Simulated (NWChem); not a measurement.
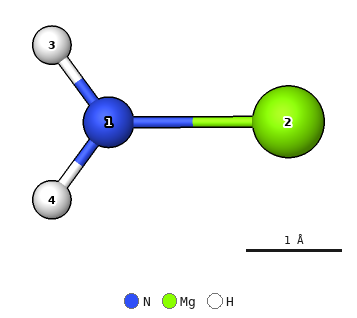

Figure 1. The structure (ball-and-stick view, seen on its broad side; atoms are numbered from 1 in the order of the input). Sticks mark near contacts.

Property calculation of MgNH₂ (charge +1) (part 1 of 3)

System: MgNH₂, charge +1.
Method: M05-2X/DGauss-DZVP, RKS, dispersion D3(0) (NWChem 7.3.0).

The geometry is that of the parent species in another charge or spin state. The geometry comes from this level: PBE0-D4/def2-TZVP.

What the program printed
```
Northwest Computational Chemistry Package (NWChem) 7.3.0
             --------------------------------------------------------

           Job information
           ---------------

    nwchem branch   = 7.3.0
    use scalapack   = T
    input           = h2mgn.nw
    prefix          = h2mgn.
    data base       = ./h2mgn.db
    status          = startup
    nproc           =        1

           Memory information
           ------------------

    heap     =     72089594 doubles =      550.0 Mbytes
    stack    =     72089599 doubles =      550.0 Mbytes
    global   =    144179200 doubles =     1100.0 Mbytes (distinct from heap & stack)
    total    =    288358393 doubles =     2200.0 Mbytes
    verify   = yes
    hardfail = no

           Directory information
           ---------------------

  0 permanent = .
  0 scratch   = .

                                NWChem Input Module
                                -------------------

 Scaling coordinates for geometry "geometry" by  1.889725989
 (inverse scale =  0.529177249)

                             Geometry "geometry" -> ""
                             -------------------------

 Output coordinates in angstroms (scale by  1.889725989 to convert to a.u.)

  No.       Tag          Charge          X              Y              Z
 ---- ---------------- ---------- -------------- -------------- --------------
    1 N                    7.0000    -0.13580000    -0.00510000    -0.09600000
    2 Mg                  12.0000     1.48460000    -0.11440000     0.88590000
    3 H                    1.0000    -0.98850000    -0.51050000     0.09910000
    4 H                    1.0000    -0.30460000     0.56970000    -0.90940000

      Atomic Mass
      -----------

      N                 14.003070
      Mg                23.985040
      H                  1.007825

 Effective nuclear repulsion energy (a.u.)      35.9180252713

            Nuclear Dipole moment (a.u.)
            ----------------------------
        X                 Y               Z
 ---------------- ---------------- ----------------
    29.4258682312    -2.5498072764    17.2881582065

            XYZ format geometry
            -------------------
     4
 geometry
 N                    -0.13580000    -0.00510000    -0.09600000
 Mg                    1.48460000    -0.11440000     0.88590000
 H                    -0.98850000    -0.51050000     0.09910000
 H                    -0.30460000     0.56970000    -0.90940000

 ==============================================================================
                                internuclear distances
 ------------------------------------------------------------------------------
       center one      |      center two      | atomic units |  angstroms
 ------------------------------------------------------------------------------
    2 Mg               |   1 N                |     3.58638  |     1.89783
    3 H                |   1 N                |     1.90908  |     1.01024
    4 H                |   1 N                |     1.90900  |     1.01020
 ------------------------------------------------------------------------------
                         number of included internuclear distances:          3
 ==============================================================================

 ==============================================================================
                                 internuclear angles
 ------------------------------------------------------------------------------
        center 1       |       center 2       |       center 3       |  degrees
 ------------------------------------------------------------------------------
    2 Mg               |   1 N                |   3 H                |   126.29
    2 Mg               |   1 N                |   4 H                |   126.30
    3 H                |   1 N                |   4 H                |   107.40
 ------------------------------------------------------------------------------
                            number of included internuclear angles:          3
 ==============================================================================

 Summary of "ao basis" -> "" (spherical)
 ------------------------------------------------------------------------------
       Tag                 Description            Shells   Functions and Types
 ---------------- ------------------------------  ------  ---------------------
 *                        DGauss-DZVP                 on all atoms

                              NWChem Property Module
                              ----------------------

  itol2e modified to match energy
  convergence criterion.

                                 NWChem DFT Module
                                 -----------------

                      Basis "ao basis" -> "ao basis" (spherical)
                      -----
  [basis functions not shown]

 Summary of "ao basis" -> "ao basis" (spherical)
 ------------------------------------------------------------------------------
       Tag                 Description            Shells   Functions and Types
 ---------------- ------------------------------  ------  ---------------------
 N                        DGauss-DZVP                6       14   3s2p1d
 Mg                       DGauss-DZVP                8       18   4s3p1d
 H                        DGauss-DZVP                2        2   2s

 Summary of "ao basis" -> "ao basis" (spherical)
 ------------------------------------------------------------------------------
       Tag                 Description            Shells   Functions and Types
 ---------------- ------------------------------  ------  ---------------------
 N                        DGauss-DZVP                6       14   3s2p1d
 Mg                       DGauss-DZVP                8       18   4s3p1d
 H                        DGauss-DZVP                2        2   2s

  Caching 1-el integrals
  itol2e modified to match energy
  convergence criterion.

            General Information
            -------------------
          SCF calculation type: DFT
          Wavefunction type:  closed shell.
          No. of atoms     :     4
          No. of electrons :    20
           Alpha electrons :    10
            Beta electrons :    10
          Charge           :     1
          Spin multiplicity:     1
          Use of symmetry is: off; symmetry adaption is: off
          Maximum number of iterations: 150
          This is a Direct SCF calculation.
          AO basis - number of functions:    36
                     number of shells:    18
          Convergence on energy requested:  1.00D-07
          Convergence on density requested:  1.00D-05
          Convergence on gradient requested:  5.00D-04

              XC Information
              --------------
                       M05-2X Method XC Functional
                     Hartree-Fock (Exact) Exchange  0.560
                M05-2X metaGGA Exchange Functional  0.440
                      M05-2X Correlation Potential  1.000

             Grid Information
             ----------------
          Grid used for XC integration:  fine
          Radial quadrature: Mura-Knowles
          Angular quadrature: Lebedev.
          Tag              B.-S. Rad. Rad. Pts. Rad. Cut. Ang. Pts.
          ---              ---------- --------- --------- ---------
          N                   0.65       70           9.0       590
          Mg                  1.50      123           8.0       770
          H                   0.35       60          10.0       590
          Grid pruning is: on
          Number of quadrature shells:   313
          Spatial weights used:  Erf1

          Convergence Information
          -----------------------
          Convergence aids based upon iterative change in
          total energy or number of iterations.
          Levelshifting, if invoked, occurs when the
          HOMO/LUMO gap drops below (HL_TOL):  1.00D-02
          DIIS, if invoked, will attempt to extrapolate
          using up to (NFOCK): 10 stored Fock matrices.

                    Damping( 0%)  Levelshifting(0.5)       DIIS
                  --------------- ------------------- ---------------
          dE  on:    start            ASAP                start
          dE off:    2 iters        150 iters           150 iters

      Screening Tolerance Information
      -------------------------------
          Density screening/tol_rho:  1.00D-11
          AO Gaussian exp screening on grid/accAOfunc:  16
          CD Gaussian exp screening on grid/accCDfunc:  20
          XC Gaussian exp screening on grid/accXCfunc:  20
          Schwarz screening/accCoul:  1.00D-08

      Dispersion Parameters
      ---------------------

             DFT-D3 Model
          s6 scale factor  :        1.000000000000
          s8 scale factor  :        0.000000000000
          sr6 scale factor :        1.417000000000
          sr8 scale factor :        1.000000000000
              vdW contrib  :       -0.000010139007

      Superposition of Atomic Density Guess
      -------------------------------------

 Sum of atomic energies:        -254.85574104

 Renormalizing density from      21.00 to     20

      Non-variational initial energy
      ------------------------------

 Total energy =    -247.465700
 1-e energy   =    -404.723297
 2-e energy   =     121.339572
 HOMO         =      -0.743272
 LUMO         =      -0.464382

   Time after variat. SCF:      0.1
   Time prior to 1st pass:      0.1

 Grid_pts file          = ./h2mgn.gridpts.0
 Record size in doubles =  12289        No. of grid_pts per rec  =   3070
 Max. records in memory =     88        Max. recs in file   = *********

           Memory utilization after 1st SCF pass:
           Heap Space remaining (MW):       37.45            37450698
          Stack Space remaining (MW):       72.09            72089268

   convergence    iter        energy       DeltaE   RMS-Dens  Diis-err    time
 ---------------- ----- ----------------- --------- --------- ---------  ------
 d= 0,ls=0.0,diis     1   -255.4371273974 -2.91D+02  6.85D-02  2.99D+00     0.4
 d= 0,ls=0.0,diis     2   -254.3906684320  1.05D+00  6.55D-02  5.83D+00     0.6
 d= 0,ls=0.0,diis     3   -255.6216548051 -1.23D+00  8.70D-03  7.46D-01     0.8
 d= 0,ls=0.0,diis     4   -255.7008027973 -7.91D-02  9.47D-03  1.00D-01     1.1
 d= 0,ls=0.0,diis     5   -255.7195719006 -1.88D-02  1.28D-03  2.30D-03     1.3
  Resetting Diis
 d= 0,ls=0.0,diis     6   -255.7200409234 -4.69D-04  2.92D-04  2.82D-04     1.6
 d= 0,ls=0.0,diis     7   -255.7200793226 -3.84D-05  1.21D-04  1.48D-05     1.8
 d= 0,ls=0.0,diis     8   -255.7200796010 -2.78D-07  6.80D-05  1.85D-05     2.0
 d= 0,ls=0.0,diis     9   -255.7200817838 -2.18D-06  1.35D-05  5.07D-07     2.2
 d= 0,ls=0.0,diis    10   -255.7200818632 -7.94D-08  4.76D-06  1.28D-08     2.4

         Total DFT energy =     -255.720081863200
      One electron energy =     -421.282286235359
           Coulomb energy =      153.533032975282
    Exchange-Corr. energy =      -23.888843735372
 Nuclear repulsion energy =       35.918025271256

    Dispersion correction =       -0.000010139007

 Numeric. integr. density =       20.000000164440

     Total iterative time =      2.3s

                       DFT Final Molecular Orbital Analysis
                       ------------------------------------

 Vector    1  Occ=2.000000D+00  E=-4.795975D+01
              MO Center=  1.5D+00, -1.1D-01,  8.9D-01, r^2= 6.5D-03
   Bfn.  Coefficient  Atom+Function         Bfn.  Coefficient  Atom+Function
  ----- ------------  ---------------      ----- ------------  ---------------
    15      0.998060  2 Mg s

 Vector    2  Occ=2.000000D+00  E=-1.491571D+01
              MO Center= -1.4D-01, -5.1D-03, -9.6D-02, r^2= 2.0D-02
   Bfn.  Coefficient  Atom+Function         Bfn.  Coefficient  Atom+Function
  ----- ------------  ---------------      ----- ------------  ---------------
     1      0.999099  1 N  s

 Vector    3  Occ=2.000000D+00  E=-3.645716D+00
              MO Center=  1.5D+00, -1.2D-01,  8.9D-01, r^2= 1.7D-01
   Bfn.  Coefficient  Atom+Function         Bfn.  Coefficient  Atom+Function
  ----- ------------  ---------------      ----- ------------  ---------------
    16      1.033025  2 Mg s                 15     -0.275958  2 Mg s

 Vector    4  Occ=2.000000D+00  E=-2.350472D+00
              MO Center=  1.5D+00, -1.1D-01,  8.9D-01, r^2= 1.7D-01
   Bfn.  Coefficient  Atom+Function         Bfn.  Coefficient  Atom+Function
  ----- ------------  ---------------      ----- ------------  ---------------
    20      0.537914  2 Mg py                21     -0.502185  2 Mg pz
    19      0.340611  2 Mg px                23      0.198301  2 Mg py
    24     -0.185130  2 Mg pz                22      0.125566  2 Mg px

 Vector    5  Occ=2.000000D+00  E=-2.349283D+00
              MO Center=  1.5D+00, -1.1D-01,  8.9D-01, r^2= 1.7D-01
   Bfn.  Coefficient  Atom+Function         Bfn.  Coefficient  Atom+Function
  ----- ------------  ---------------      ----- ------------  ---------------
    20      0.605437  2 Mg py                21      0.479341  2 Mg pz
    19     -0.249419  2 Mg px                23      0.222455  2 Mg py
    24      0.176124  2 Mg pz                22     -0.091644  2 Mg px

 Vector    6  Occ=2.000000D+00  E=-2.346502D+00
              MO Center=  1.5D+00, -1.1D-01,  8.8D-01, r^2= 1.7D-01
   Bfn.  Coefficient  Atom+Function         Bfn.  Coefficient  Atom+Function
  ----- ------------  ---------------      ----- ------------  ---------------
    19      0.692646  2 Mg px                21      0.419598  2 Mg pz
    22      0.253825  2 Mg px                24      0.153765  2 Mg pz
    20     -0.046861  2 Mg py                16      0.029493  2 Mg s

 Vector    7  Occ=2.000000D+00  E=-1.070068D+00
              MO Center= -2.8D-01,  4.9D-03, -1.8D-01, r^2= 7.2D-01
   Bfn.  Coefficient  Atom+Function         Bfn.  Coefficient  Atom+Function
  ----- ------------  ---------------      ----- ------------  ---------------
     2      0.458446  1 N  s                  3      0.407543  1 N  s
     1     -0.219279  1 N  s                 33      0.160362  3 H  s
    35      0.160376  4 H  s                  4     -0.078803  1 N  px
    17      0.053444  2 Mg s                  6     -0.047681  1 N  pz
    16      0.043254  2 Mg s                 19      0.034086  2 Mg px

 Vector    8  Occ=2.000000D+00  E=-6.950415D-01
              MO Center= -3.2D-01,  7.1D-03, -2.0D-01, r^2= 9.8D-01
   Bfn.  Coefficient  Atom+Function         Bfn.  Coefficient  Atom+Function
  ----- ------------  ---------------      ----- ------------  ---------------
     5      0.362823  1 N  py                 6     -0.338758  1 N  pz
    33     -0.246488  3 H  s                 35      0.246502  4 H  s
     4      0.229675  1 N  px                 8      0.163280  1 N  py
     9     -0.152451  1 N  pz                 7      0.103359  1 N  px
    34     -0.064855  3 H  s                 36      0.064845  4 H  s

 Vector    9  Occ=2.000000D+00  E=-6.096656D-01
              MO Center=  1.3D-01, -2.3D-02,  6.5D-02, r^2= 1.3D+00
   Bfn.  Coefficient  Atom+Function         Bfn.  Coefficient  Atom+Function
  ----- ------------  ---------------      ----- ------------  ---------------
     4      0.471395  1 N  px                17      0.306383  2 Mg s
     6      0.285413  1 N  pz                 7      0.238284  1 N  px
    16      0.170151  2 Mg s                  9      0.144267  1 N  pz
    33     -0.140799  3 H  s                 35     -0.140769  4 H  s
     3      0.115748  1 N  s                  2      0.089958  1 N  s

 Vector   10  Occ=2.000000D+00  E=-4.713553D-01
              MO Center= -4.2D-02, -1.1D-02, -3.9D-02, r^2= 1.2D+00
   Bfn.  Coefficient  Atom+Function         Bfn.  Coefficient  Atom+Function
  ----- ------------  ---------------      ----- ------------  ---------------
     5      0.473944  1 N  py                 6      0.375280  1 N  pz
     8      0.315198  1 N  py                 9      0.249578  1 N  pz
     4     -0.195181  1 N  px                 7     -0.129811  1 N  px
    26      0.124306  2 Mg py                27      0.098411  2 Mg pz
    25     -0.051217  2 Mg px                20     -0.043293  2 Mg py

 Vector   11  Occ=0.000000D+00  E=-3.001019D-01
              MO Center=  2.0D+00, -1.5D-01,  1.2D+00, r^2= 2.9D+00
   Bfn.  Coefficient  Atom+Function         Bfn.  Coefficient  Atom+Function
  ----- ------------  ---------------      ----- ------------  ---------------
    17      0.653737  2 Mg s                 25      0.352415  2 Mg px
    18      0.314241  2 Mg s                 27      0.213537  2 Mg pz
    16      0.209980  2 Mg s                  4     -0.156272  1 N  px
     3     -0.130510  1 N  s                  7     -0.113338  1 N  px
    19     -0.100639  2 Mg px                 2     -0.094423  1 N  s

 Vector   12  Occ=0.000000D+00  E=-1.654991D-01
              MO Center=  1.6D+00, -1.2D-01,  9.5D-01, r^2= 3.3D+00
   Bfn.  Coefficient  Atom+Function         Bfn.  Coefficient  Atom+Function
  ----- ------------  ---------------      ----- ------------  ---------------
    26      0.681953  2 Mg py                27     -0.636664  2 Mg pz
    25      0.431805  2 Mg px                20     -0.122079  2 Mg py
    21      0.113971  2 Mg pz                19     -0.077299  2 Mg px
    33      0.057168  3 H  s                 35     -0.057164  4 H  s
    34      0.054809  3 H  s                 36     -0.054801  4 H  s
```

The NWChem run behind this (4 atoms in its input) took 2.9 s of wall time on one thread of Intel Xeon Platinum 8581C (Emerald Rapids). Command: `nwchem h2mgn.nw > h2mgn.out`. The host was shared with other jobs.
